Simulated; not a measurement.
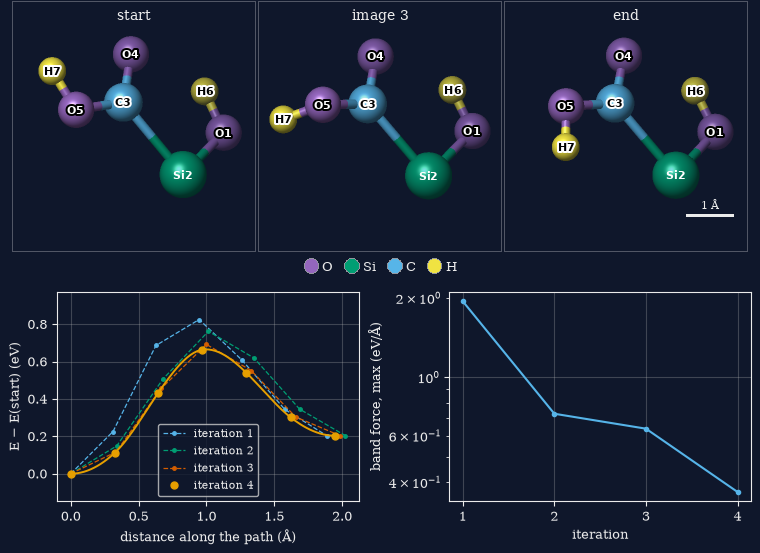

A nudged-elastic-band calculation for CH2O3Si. Images are numbered from 0 (start) to 6 (end). The plot follows the band through its iterations. A ball-and-stick model, seen at a tilt.

Theory: RKS B3LYP-D4/cc-pVDZ. Settings: 5 movable images; climbing image; force threshold 0.5 eV/Å; iteration limit 60; starting path by image-dependent pair potential.

### Judge this run.

The run is converged, with reservations. The band converged in 4 iterations. The largest component of the band force went from 1.9 to 0.37 eV/Å. The climbing image converged on the top of the path. Its curvatures weren't checked. The force threshold is loose. The first iteration put the highest image at 0.83 eV. Forward barrier 0.66 eV, backward barrier 0.46 eV, with image 3 at the top; the reaction energy is +0.20 eV.

The run took 100 s on 1 thread of Intel(R) Xeon(R) Processor @ 2.70GHz (shared host), peak memory 0.17 GiB.
